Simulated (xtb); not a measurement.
# C4H7Cl3Si2: molecular dynamics (part 1 of 2)

System: C4H7Cl3Si2.
Method: GFN2-xTB (xtb 6.7.1).

The geometry was optimised with GFN2-xTB.

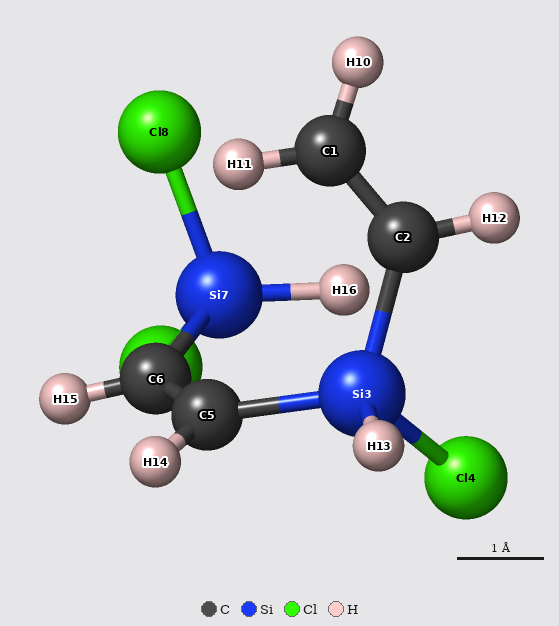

The structure as given in the input (ball-and-stick view, seen at a tilt; atoms are numbered from 1 in the order of the input). Bond lengths as drawn: Cl–Si 2.02 to 2.03 Å, C–C 1.32 to 1.33 Å, C–H 1.08 to 1.09 Å, C–Si 1.88 to 1.89 Å and H–Si 1.45 to 1.47 Å.

## Input (input.xyz)
```
16

C     -1.39404500    -1.39251500     1.02963200
C     -1.88833500    -0.41892500     0.27952800
Si    -1.16362200     1.31586900     0.14593400
Cl    -1.34448100     1.93437800    -1.77892200
C      0.65616100     1.35031500     0.65483400
C      1.65577000     0.61782600     0.16659900
Si     1.59221600    -0.69071200    -1.18874700
Cl     1.78071500    -2.50179800    -0.30164500
Cl     3.18549000    -0.37741600    -2.39130700
H     -1.84640500    -2.37055300     1.07972000
H     -0.50803500    -1.25459800     1.62725400
H     -2.78325100    -0.62136600    -0.29777100
H     -1.89490200     2.26914400     0.98706200
H      0.89461600     2.05421300     1.44577600
H      2.64832100     0.77545000     0.58502900
H      0.38688700    -0.71211200    -1.99847600
```

## File input.inp
```
$md
   temp=500
   time=0.2
   step=0.5
   dump=20
   hmass=1
   shake=0
   nvt=false
$end
```

Run on 1 thread of Intel Xeon @ 2.50GHz (Skylake/Cascade Lake), 189 GiB of memory available, shared host.

Launched with:
```bash
xtb input.xyz -I input.inp --gfn2 --md > run.log 2> xtb.err
```

## The program's output
```
* xtb version 6.7.1
   ID    Z sym.   atoms
    1    6 C      1, 2, 5, 6
    2   14 Si     3, 7
    3   17 Cl     4, 8, 9
    4    1 H      10-16

           -------------------------------------------------
          |                Calculation Setup                |
           -------------------------------------------------

          program call               : xtb input.xyz -I input.inp --gfn2 --md
          coordinate file            : input.xyz
          omp threads                :                     1

           -------------------------------------------------
          |                 G F N 2 - x T B                 |
           -------------------------------------------------

      * Hamiltonian:
        H0-scaling (s, p, d)           1.850000    2.230000    2.230000
        zeta-weighting                 0.500000
      * Dispersion:
        s8                             2.700000
        a1                             0.520000
        a2                             5.000000
        s9                             5.000000
      * Repulsion:
        kExp                           1.500000    1.000000
        rExp                           1.000000
      * Coulomb:
        alpha                          2.000000
        third order                    shell-resolved
        anisotropic                    true
        a3                             3.000000
        a5                             4.000000
        cn-shift                       1.200000
        cn-exp                         4.000000
        max-rad                        5.000000

          ...................................................
          :                      SETUP                      :
          :.................................................:
          :  # basis functions                  73          :
          :  # atomic orbitals                  68          :
          :  # shells                           30          :
          :  # electrons                        52          :
          :  max. iterations                   250          :
          :  Hamiltonian                  GFN2-xTB          :
          :  restarted?                      false          :
          :  GBSA solvation                  false          :
          :  PC potential                    false          :
          :  electronic temp.          300.0000000     K    :
          :  accuracy                    1.0000000          :
          :  -> integral cutoff          0.2500000E+02      :
          :  -> integral neglect         0.1000000E-07      :
          :  -> SCF convergence          0.1000000E-05 Eh   :
          :  -> wf. convergence          0.1000000E-03 e    :
          :  Broyden damping             0.4000000          :
          :  net charge                          0          :
          :  unpaired electrons                  0          :
          ...................................................

 iter      E             dE          RMSdq      gap      omega  full diag
   1    -29.3862789 -0.293863E+02  0.639E+00    3.82       0.0  T
   2    -29.5315675 -0.145289E+00  0.284E+00    3.54       1.0  T
   3    -29.5403022 -0.873471E-02  0.222E+00    3.54       1.0  T
   4    -29.5603143 -0.200121E-01  0.651E-01    3.56       1.0  T
   5    -29.5611655 -0.851232E-03  0.433E-01    3.55       1.0  T
   6    -29.5613295 -0.163989E-03  0.249E-01    3.56       1.0  T
   7    -29.5618110 -0.481492E-03  0.986E-02    3.56       1.0  T
   8    -29.5618219 -0.109249E-04  0.593E-02    3.56       1.0  T
   9    -29.5618397 -0.177234E-04  0.341E-02    3.56       1.0  T
  10    -29.5618432 -0.357705E-05  0.222E-02    3.56       1.1  T
  11    -29.5618447 -0.142893E-05  0.178E-02    3.56       1.4  T
  12    -29.5618467 -0.202809E-05  0.636E-03    3.56       3.9  T
  13    -29.5618468 -0.148471E-06  0.377E-03    3.56       6.6  T
  14    -29.5618469 -0.634367E-07  0.207E-03    3.56      12.1  T
  15    -29.5618469 -0.139179E-07  0.129E-03    3.56      19.4  T
  16    -29.5618469 -0.106619E-07  0.813E-04    3.56      30.7  T
  17    -29.5618469 -0.551754E-08  0.464E-04    3.56      53.8  T

   *** convergence criteria satisfied after 17 iterations ***

         #    Occupation            Energy/Eh            Energy/eV
      -------------------------------------------------------------
         1        2.0000           -1.0693235             -29.0978
       ...           ...                  ...                  ...
        20        2.0000           -0.4385364             -11.9332
        21        2.0000           -0.4365820             -11.8800
        22        2.0000           -0.4339668             -11.8088
        23        2.0000           -0.4309957             -11.7280
        24        2.0000           -0.4285636             -11.6618
        25        2.0000           -0.4173299             -11.3561
        26        2.0000           -0.4036624             -10.9842 (HOMO)
        27                         -0.2729297              -7.4268 (LUMO)
        28                         -0.2520644              -6.8590
        29                         -0.1939506              -5.2777
        30                         -0.1854997              -5.0477
        31                         -0.1792001              -4.8763
       ...                                ...                  ...
        68                          0.8087096              22.0061
      -------------------------------------------------------------
                  HL-Gap            0.1307326 Eh            3.5574 eV
             Fermi-level           -0.3382960 Eh           -9.2055 eV

 SCC (total)                   0 d,  0 h,  0 min,  0.062 sec
 SCC setup                      ...        0 min,  0.000 sec (  0.379%)
 Dispersion                     ...        0 min,  0.000 sec (  0.300%)
 classical contributions        ...        0 min,  0.000 sec (  0.086%)
 integral evaluation            ...        0 min,  0.008 sec ( 12.632%)
 iterations                     ...        0 min,  0.040 sec ( 65.385%)
 molecular gradient             ...        0 min,  0.013 sec ( 20.729%)
 printout                       ...        0 min,  0.000 sec (  0.432%)

         :::::::::::::::::::::::::::::::::::::::::::::::::::::
         ::                     SUMMARY                     ::
         :::::::::::::::::::::::::::::::::::::::::::::::::::::
         :: total energy             -29.295558183330 Eh    ::
         :: gradient norm              0.000054349694 Eh/a0 ::
         :: HOMO-LUMO gap              3.557416370739 eV    ::
         ::.................................................::
         :: SCC energy               -29.561695995046 Eh    ::
         :: -> isotropic ES            0.045416179626 Eh    ::
         :: -> anisotropic ES         -0.000368319028 Eh    ::
         :: -> anisotropic XC          0.011411561320 Eh    ::
         :: -> dispersion             -0.018747447743 Eh    ::
         :: repulsion energy           0.266137811716 Eh    ::
         :: add. restraining           0.000000000000 Eh    ::
         :: total charge               0.000000000000 e     ::
         :::::::::::::::::::::::::::::::::::::::::::::::::::::

           -------------------------------------------------
          |                Property Printout                |
           -------------------------------------------------

    * Orbital Energies and Occupations

         #    Occupation            Energy/Eh            Energy/eV
      -------------------------------------------------------------
         1        2.0000           -1.0693235             -29.0978
       ...           ...                  ...                  ...
        14        2.0000           -0.4726922             -12.8626
        15        2.0000           -0.4659725             -12.6798
        16        2.0000           -0.4633405             -12.6081
        17        2.0000           -0.4484387             -12.2026
        18        2.0000           -0.4453665             -12.1190
        19        2.0000           -0.4436375             -12.0720
        20        2.0000           -0.4385364             -11.9332
        21        2.0000           -0.4365820             -11.8800
        22        2.0000           -0.4339668             -11.8088
        23        2.0000           -0.4309957             -11.7280
        24        2.0000           -0.4285636             -11.6618
        25        2.0000           -0.4173299             -11.3561
        26        2.0000           -0.4036624             -10.9842 (HOMO)
        27                         -0.2729297              -7.4268 (LUMO)
        28                         -0.2520644              -6.8590
        29                         -0.1939506              -5.2777
        30                         -0.1854997              -5.0477
        31                         -0.1792001              -4.8763
        32                         -0.1619984              -4.4082
        33                         -0.1483804              -4.0376
        34                         -0.1395405              -3.7971
        35                         -0.0583982              -1.5891
        36                         -0.0387651              -1.0549
        37                         -0.0284011              -0.7728
       ...                                ...                  ...
        68                          0.8087096              22.0061
      -------------------------------------------------------------
                  HL-Gap            0.1307326 Eh            3.5574 eV
             Fermi-level           -0.3382960 Eh           -9.2055 eV

     #   Z          covCN         q      C6AA      α(0)
     1   6 C        2.848    -0.075    29.857     8.955
     2   6 C        2.783    -0.132    31.345     9.170
     3  14 Si       3.500     0.499   100.604    19.409
     4  17 Cl       0.804    -0.256   107.179    15.837
     5   6 C        2.791    -0.131    31.317     9.167
     6   6 C        2.792    -0.120    31.043     9.127
     7  14 Si       3.416     0.530   104.694    20.073
     8  17 Cl       0.808    -0.227   106.234    15.767
     9  17 Cl       0.808    -0.219   105.962    15.747
    10   1 H        0.926     0.050     2.316     2.380
    11   1 H        0.926     0.037     2.494     2.470
    12   1 H        0.925     0.045     2.383     2.414
    13   1 H        0.917    -0.057     4.273     3.233
    14   1 H        0.925     0.038     2.470     2.458
    15   1 H        0.925     0.053     2.283     2.363
    16   1 H        0.921    -0.034     3.728     3.020

 Mol. C6AA /au·bohr⁶  :       7184.281652
 Mol. C8AA /au·bohr⁸  :     279325.630991
 Mol. α(0) /au        :        141.589916

Wiberg/Mayer (AO) data.
largest (>0.10) Wiberg bond orders for each atom

 ---------------------------------------------------------------------------
     #   Z sym  total        # sym  WBO       # sym  WBO       # sym  WBO
```

Run time: the xtb run behind this (16 atoms in its input) needed 21 s (wall time) on one thread of Intel Xeon at 2.5 GHz (Skylake/Cascade Lake). The machine was shared, so the time is rough.
